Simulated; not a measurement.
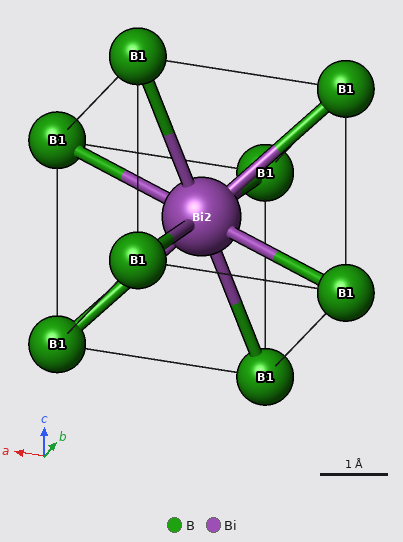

The input geometry (ball-and-stick view of the cell of the calculation, seen at an oblique angle; atoms are numbered from 1 in the order of the input). An atom can appear more than once, as a periodic image.

Run report: BiB, Wannier-function calculation

The run: Wannier-function calculation of BiB (Pm-3m, 2 atoms in the cell). Method and program: maximally localised Wannier functions of PBE bands, plane waves, PAW, no spin polarisation.

The structure was built on a prototype by a generator. The geometry comes from this level: r2SCAN. It belongs to a series of runs on one base structure; here: anion p. Figures and captions count atoms from 1; the log counts them from 0 in places.

**Input file**
```yaml
crystal:
  lattice:
    - [3.3701290311, 0.0, 0.0]
    - [0.0, 3.3701290311, 0.0]
    - [0.0, 0.0, 3.3701290311]
  atoms:
    - { symbol: B, position: [0.0, 0.0, 0.0] }
    - { symbol: Bi, position: [0.5, 0.5, 0.5] }
kpoints:
  mp_grid: { grid: [6, 6, 6] }
  band_path:
    path:
      - [[0.0, 0.0, 0.0], [-2.307701632887e-52, 0.5, 5.442979054811e-70], [0.5, 0.5, 9.524511409001e-36], [0.0, 0.0, 0.0], [0.5, 0.5, 0.5], [-2.307701632887e-52, 0.5, 5.442979054811e-70]]
      - [[0.5, 0.5, 0.5], [0.5, 0.5, 9.524511409001e-36]]
    npoints: 10
hamiltonian:
  xc: pbe
scf:
  occupations: { method: fermi_dirac, width: 0.02 }
  n_extra_bands: 6
output:
  forces: false
  stress: false
  eigenvalues: true
  wannier:
    kmesh: [6, 6, 6]
    projections: [{ species: B, l: p, shell: 2 }]
    minimise: true
    write_hr: true
    conv_tol: 1.0e-08
    max_iter: 3000
  write_density: true
  write_potential: true
  elf: true
  volumetric_format: npy
```

**File wannier.win**
```
! dft wannier90 interface
! projections by site (counted from 0) and shell: 0 2P
! states of the run's bands (counted from 1): combinations of 6-13
! their least projectability: 0.7708
num_bands = 3
num_wann  = 3
num_iter  = 2000
conv_tol = 1e-8
conv_window = 5
guiding_centres = true
write_hr = true

begin unit_cell_cart
Ang
             3.3701290311                      0.0                      0.0
                      0.0             3.3701290311                      0.0
                      0.0                      0.0             3.3701290311
end unit_cell_cart

begin atoms_frac
B                        0.0                      0.0                      0.0
Bi                       0.5                      0.5                      0.5
end atoms_frac

mp_grid = 6 6 6
```

Launch command:
```bash
dft run input.yaml --threads 4 --pin off --max-ram 3686MiB --backend cpu --events-out ev --progress --plain --runs-dir out
```

**The program's output**
```
scf.n_extra_bands = 6 over 9 filled bands (N_el = 18.0): the run solves 15 bands
Engine: dft, aarch64-unknown-linux-gnu
Pseudopotentials: kind: paw
Pseudopotential: B, paw, valence charge 3, recommended cutoff 420 eV (normal), B.paw
Pseudopotential: Bi, paw, valence charge 15, recommended cutoff 420 eV (normal), Bi.paw
Functional definition: PBE
  parameter kappa = 0.804
  parameter beta = 0.06672455060314922
  exchange = pbe_x(kappa = kappa, mu = beta*pi^2/3)
  correlation = pbe_c(beta = beta)
Crystal: 2 atoms, lattice volume = 38.277 Å³
Basis set: ecut = 420 eV, 739 PW (Γ)
Bands: 15, of which v1, the nominal top of the filled ones, is band 9 counted from 1 (8 counted from 0)
Symmetry: 48 space group operations
Space group: Pm-3m (ITA 221), of the structure as read, at distance tolerance 3.4e-5 Å
k-points: 20 of 216
Non-local potential: B, projectors of the file, l = 0: 2, l = 1: 2, l = 2: 1
Non-local potential: Bi, projectors of the file, l = 0: 2, l = 1: 2, l = 2: 2, l = 3: 2
PAW form: soft (Blöchl's): semilocal exchange-correlation on the pseudo side does not see the compensation charge
PAW one-centre angular grid: B, 110 points (default); XC on 64 Gauss nodes
PAW one-centre angular grid: Bi, 590 points (default); XC on 64 Gauss nodes
Initial density: superposition of atomic densities (neutral atoms: chi_scale 0, normalization atom), corrected by the library's trained network
Initial wavefunctions: pseudopotential atomic-orbital guess
Functional: x = pbe(κ = 0.804, μ = 0.2195149727645171), c = pbe(β = 0.06672455060314922)
SCF iter   1: F=—  HF=-12549.340482 eV  |F-HF|=—  |Δ(HF+E_count)|=         —  Δρ=1.52e-3  dr2=8.93e-4  ethr=1.77e-3  ⟨swp⟩=6.1  Hψ=1565  notcnv=0  defer=1
preconditioner: auto → none  [insulator: Δε(μ)=0.086 eV  Ē_g=21.069 eV  σ=0.020 eV  W_gap=0.79  n_scr=6 (ndim 8)  ℏωp=25.5 eV  f_vac=0.000  D(μ)=1.78/eV (n_scr^D=18)  ε∞_Penn≈2.5]
SCF iter   2: F=—  HF=-12549.339895 eV  |F-HF|=—  |Δ(HF+E_count)|=   5.87e-4  Δρ=7.38e-4  dr2=1.18e-4  ethr=4.96e-6  ⟨swp⟩=2.3  Hψ=736  notcnv=0  defer=24
SCF iter   3: F=—  HF=-12549.339951 eV  |F-HF|=—  |Δ(HF+E_count)|=   5.62e-5  Δρ=2.99e-4  dr2=2.00e-5  ethr=6.56e-7  ⟨swp⟩=2.0  Hψ=456  notcnv=0  defer=24
SCF iter   4: F=—  HF=-12549.340009 eV  |F-HF|=—  |Δ(HF+E_count)|=   5.83e-5  Δρ=4.05e-5  dr2=3.25e-7  ethr=1.11e-7  ⟨swp⟩=2.0  Hψ=334  notcnv=0  defer=24
iter 5 did not close the SCF: its close was put off for the readings that it lacked (scf_convergence_deferred on its scf_iter line)
SCF iter   5: F=-12549.340009 eV  HF=-12549.340009 eV  |F-HF|=9.04e-10  |Δ(HF+E_count)|=   1.59e-8  Δρ=3.37e-6  dr2=2.48e-9  ethr=1.80e-9  ⟨swp⟩=2.1  Hψ=429  notcnv=0  defer=24
SCF iter   6: F=-12549.340009 eV  HF=-12549.340009 eV  |F-HF|=4.00e-11  |Δ(HF+E_count)|=   1.40e-9  Δρ=4.79e-7  dr2=6.01e-11  ethr=1.38e-11  ⟨swp⟩=4.5  Hψ=1147  notcnv=0
SCF 1 converged in 6 iterations: F = -12549.340009 eV  dr2 = 6.01e-11
  greatest PAW one-centre occupation: 0.988 electrons in one spin orbital (limit 2), on the Bi atom at site 1 (counted from 0), in its partial waves of l = 2
NSCF: frozen V_eff on 62 k-points
NSCF: frozen V_eff on 23 k-points
the Wannier pass solved 23 of the 216 points of its mesh, and has the states at the others by symmetry: states obtained by the crystal's operations at points that were solved too leave a residual of 4.18e-13 eV (read by the count's bands and the next), within 4.76e-6 eV
NSCF: frozen V_eff on 23 k-points
the Wannier pass solved 23 of the 216 points of its mesh, and has the states at the others by symmetry: states obtained by the crystal's operations at points that were solved too leave a residual of 4.24e-13 eV (read by the count's bands and the next), within 4.76e-6 eV
NSCF: frozen V_eff on 23 k-points
the Wannier pass solved 23 of the 216 points of its mesh, and has the states at the others by symmetry: states obtained by the crystal's operations at points that were solved too leave a residual of 3.68e-13 eV (read by the count's bands and the next), within 4.76e-6 eV
SCF converged after 6 iterations
Free energy (F): -12549.340009 eV
Harris-Foulkes:  -12549.340009 eV  (|F-HF|=4.00e-11)
Internal energy: -12549.337335 eV  (E = F + TS)
E sigma→0 (E₀):  -12549.338672 eV
Entropy (-TS):   -0.002674 eV (-1.337 meV/atom)
Fermi energy:    11.206962 eV
--- Per-component energies (eV) ---
  E_band       = -66.351305
  E_kinetic    = 339.315693
  E_local      = -1425.565033  (includes V_loc(G=0)·N_el)
  E_nonlocal   = 576.180658
  E_hartree    = 455.746677
  E_xc         = -180.817443
  E_vxc        = -178.974725  (∫ρ·V_xc dr)
  E_paw        = -10741.615895  (= ΣΔE_a)
  E_vpaw       = -288.801141  (= ΣTr[D̂ρ^β])
  E_aug_tail   = -0.000418  (compensation charges beyond the density's cutoff)
  E_ewald      = -1572.581575
  E_smearing   = -0.002674  (= −TS)
  E_closure    = 0.000000  (closes the sum)
  Σ components = -12549.340009   (vs F -12549.340009, Δ=0.00e0)
--- Band table (eV; the first three rows and the last of 20) ---
  k-point 0: bands = ["-11.6550", "-11.6550", "-11.4115", "-11.4115", "-11.4115", "-2.4299", "8.9054", "10.8655", "10.8655", "10.8655", "17.2495", "17.2495", "19.1361", "19.1361", "19.1361"]
  k-point 1: bands = ["-11.6525", "-11.6060", "-11.4278", "-11.4278", "-11.4101", "-2.0890", "7.2122", "11.2505", "11.2505", "11.3412", "17.3561", "17.5166", "18.3433", "18.3433", "19.8675"]
  k-point 2: bands = ["-11.6473", "-11.5079", "-11.4600", "-11.4600", "-11.4073", "-1.1466", "4.5828", "12.2037", "12.3395", "12.3395", "15.4479", "16.4554", "16.4554", "18.3111", "21.9485"]
  k-point 19: bands = ["-11.5488", "-11.5488", "-11.5488", "-11.3321", "-11.3321", "3.1696", "7.4608", "9.3560", "9.3560", "9.3560", "10.3925", "10.3925", "10.3925", "26.7446", "26.7446"]
Wannier search: line search 1 of at most 3000: gauge-dependent spread (as the search counts it) 0.5389158 Å², largest recent change 2.8e-2 Å² and fall left 2.2e-5 Å² against conv_tol 1.0e-8 Å², 0 stops escaped
```

**File rho_z.tsv**
```
# z_ang	rho[e/angstrom^3]
# format = dft-planar-average/11
# lattice	3.370129031	0.000000000	0.000000000
# lattice	0.000000000	3.370129031	0.000000000
# lattice	0.000000000	0.000000000	3.370129031
# sites	2
# site	5	0.000000000	0.000000000	0.000000000
# site	83	1.685064516	1.685064516	1.685064516
0.000000	2.199494e-1
0.140422	2.215296e-1
0.280844	2.249759e-1
0.421266	2.283952e-1
0.561688	2.353111e-1
0.702110	2.535583e-1
0.842532	2.977111e-1
0.982954	3.945239e-1
1.123376	5.470885e-1
1.263798	7.235154e-1
1.404220	8.854647e-1
1.544642	1.000004e0
1.685065	1.042001e0
1.825487	1.000004e0
1.965909	8.854647e-1
2.106331	7.235154e-1
2.246753	5.470885e-1
2.387175	3.945239e-1
2.527597	2.977111e-1
2.668019	2.535583e-1
2.808441	2.353111e-1
2.948863	2.283952e-1
3.089285	2.249759e-1
3.229707	2.215296e-1
```

**File v_z.tsv**
```
# z_ang	v_es[eV]	v_tot[eV]
# format = dft-planar-average/11
# xc	pbe
# density_cutoff_ev	1680
# datasets	B=:simpson_from_first_knot:soft	Bi=:simpson_from_first_knot:soft
# lattice	3.370129031	0.000000000	0.000000000
# lattice	0.000000000	3.370129031	0.000000000
# lattice	0.000000000	0.000000000	3.370129031
# sites	2
# site	5	0.000000000	0.000000000	0.000000000
# site	83	1.685064516	1.685064516	1.685064516
0.000000	6.467912e0	-3.330471e0
0.140422	6.761362e0	-2.988779e0
0.280844	7.553087e0	-2.125653e0
0.421266	8.545764e0	-1.143093e0
0.561688	9.234944e0	-5.753505e-1
0.702110	9.094795e0	-9.274027e-1
0.842532	7.881737e0	-2.471341e0
0.982954	5.601862e0	-5.199406e0
1.123376	2.506785e0	-8.747296e0
1.263798	-7.503563e-1	-1.238251e1
1.404220	-3.455999e0	-1.538012e1
1.544642	-5.176963e0	-1.730459e1
1.685065	-5.756750e0	-1.796224e1
1.825487	-5.176963e0	-1.730459e1
1.965909	-3.455999e0	-1.538012e1
2.106331	-7.503563e-1	-1.238251e1
2.246753	2.506785e0	-8.747296e0
2.387175	5.601862e0	-5.199406e0
2.527597	7.881737e0	-2.471341e0
2.668019	9.094795e0	-9.274027e-1
2.808441	9.234944e0	-5.753505e-1
2.948863	8.545764e0	-1.143093e0
3.089285	7.553087e0	-2.125653e0
3.229707	6.761362e0	-2.988779e0
```

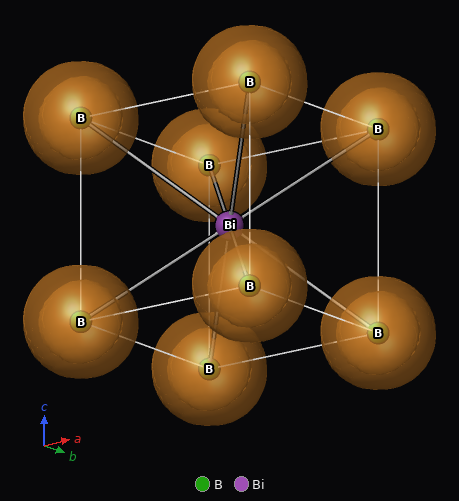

Isosurface of the electron localisation function at 0.75 (orange), seen at an oblique angle. Core shells and regions of very low density are left out. Sticks mark near contacts. The outline is the cell set on symmetry axes. Profiles from the grid: Bi–B (2.92 Å): the ELF peaks at about 0.80 in the valence shell of B, 0.8 Å from its nucleus, and drops to about 0.30 between the two atoms. In a PAW calculation such maps are meaningful between the atoms, not at the nuclei.

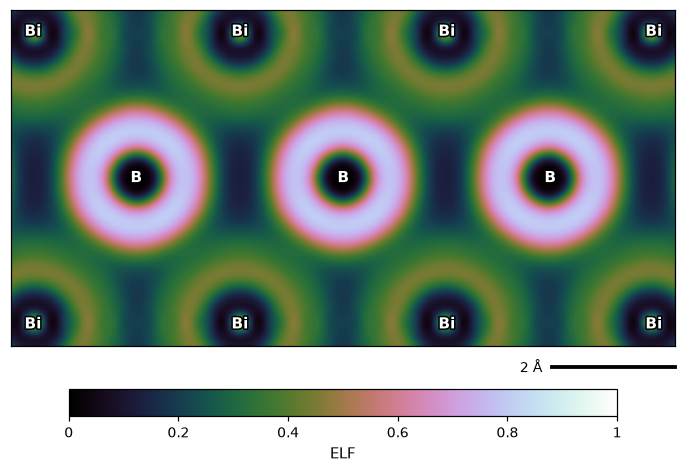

ELF on the (011) plane of the conventional cell. Atoms in the plane: B and Bi. Bi–B (2.92 Å): the ELF peaks at about 0.80 in the valence shell of B, 0.8 Å from its nucleus, and drops to about 0.30 between the two atoms. The strong features right at Bi lie inside the PAW spheres (semicore, d or f shells) and say nothing about bonding.

**Key numbers**

```tsv
quantity	value
outcome	converged
space group (tolerance 0.01 Å)	Pm-3m (221)
electrons treated	18
free energy	−12549.3400 eV
total spread of the Wannier functions	12.188 Å²
Fermi energy	11.207 eV
band gap	none (metallic)
hardware	4 threads of Arm Neoverse V1, 24 GiB of memory available, shared host
wall time	1.5 s (CPU time 5.1 s)
peak memory	0.31 GiB
```

**Remarks**

Spin–orbit coupling is left out, which matters for Bi.
